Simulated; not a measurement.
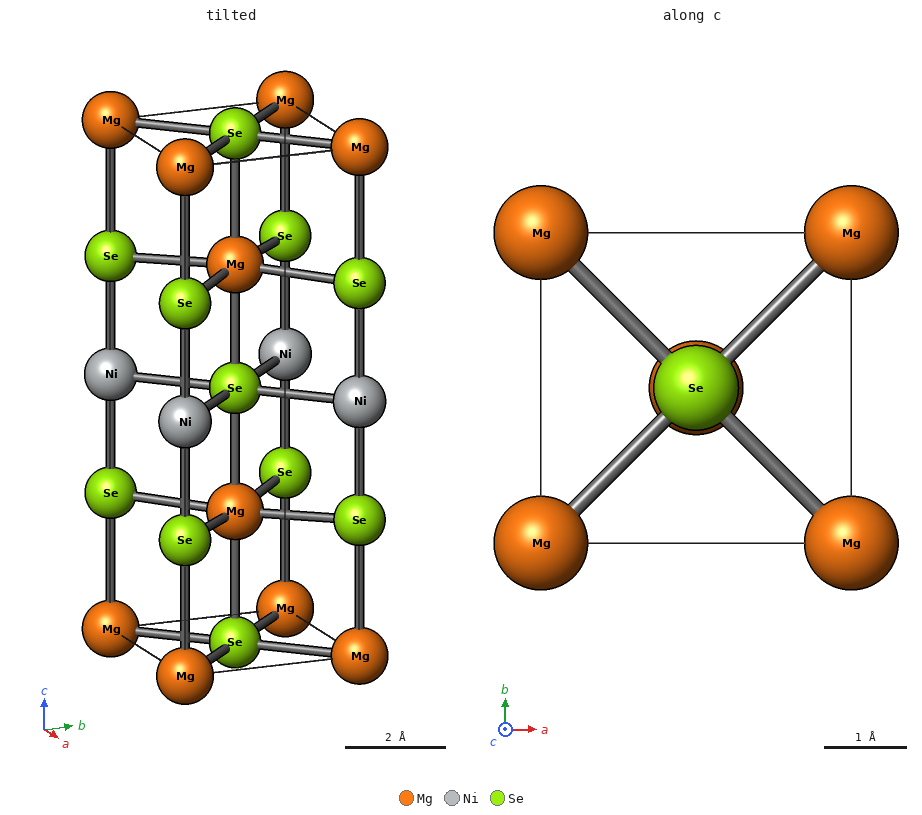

We look at a ball-and-stick model of the crystal slightly off an axis and along the c axis. One conventional unit cell is framed, with atoms on its boundary repeated. Cell: a = 3.83 Å, b = 3.83 Å, c = 10.67 Å, α = 90.00°, β = 90.00°, γ = 90.00°.

It derives from a structure type filled with these elements by a generator (whether the compound takes this form wasn't checked). Earlier steps of the study may have refined or changed the cell and positions. It was run through an electronic-structure code as a DFT input.

### What can be read from this drawing?

This is Mg3NiSe4. Space group P4/mmm (No. 123), lattice primitive tetragonal. Counting shared atoms by their share gives 3 Mg, 1 Ni, 4 Se, or 8 atoms. Each Mg is bonded to six Se in a distorted octahedral arrangement at about 2.6 to 2.9 Å. The coordination shell of Ni holds six Se in a distorted octahedral arrangement at about 2.5 to 2.7 Å. Se takes three kinds of site: 2g with five Mg and one Ni in a distorted octahedral arrangement (about 2.7 to 2.9 Å to Mg, 2.5 Å to Ni); 1d with four Ni and two Mg in an octahedral arrangement (about 2.7 Å to Ni, 2.6 Å to Mg); 1c with six Mg in an octahedral arrangement at about 2.7 Å. The bonds build a three-dimensional framework.

Calculation details: DFT PBE, scalar-relativistic, plane waves, PAW; plane-wave cutoff 420 eV, a 10×10×4 sampling of the Brillouin zone, Gaussian smearing of 0.1 eV, no spin polarisation (a spin-restricted run, not always the ground state).

### Classify it as metallic or gapped, with the value.

A metal: bands cross the Fermi level.

### How are the electrons shared out in a Bader analysis?

Mg +1.63 e; Ni +0.46 e; Se -1.65 to -0.88 e.

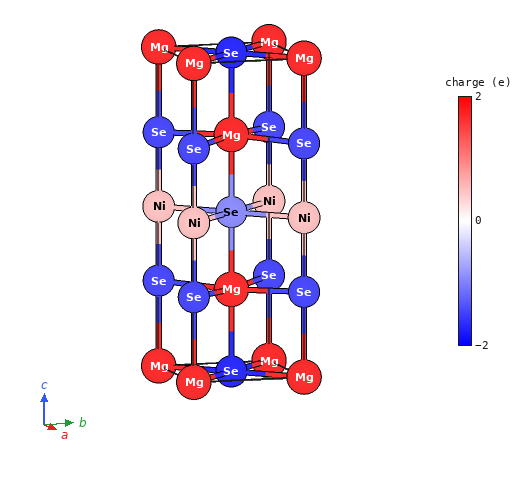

The atoms coloured by those charges. The run's cell of 8 atoms is drawn.

### Is the structure relaxed at this level of theory?

Yes. The largest force is 0.01 eV/Å. The pressure is 0.0 GPa, close to zero.

The PBE single point behind this (8 atoms in its input) needed 3.2 min on one thread of Intel Xeon at 2.7 GHz, with a peak memory of 1.1 GiB. The command was `dft run input.yaml --threads 1 --pin off --max-ram 2560MiB --backend cpu --events-out ev --progress --plain --runs-dir out`. The host was shared, and the program was a development build.
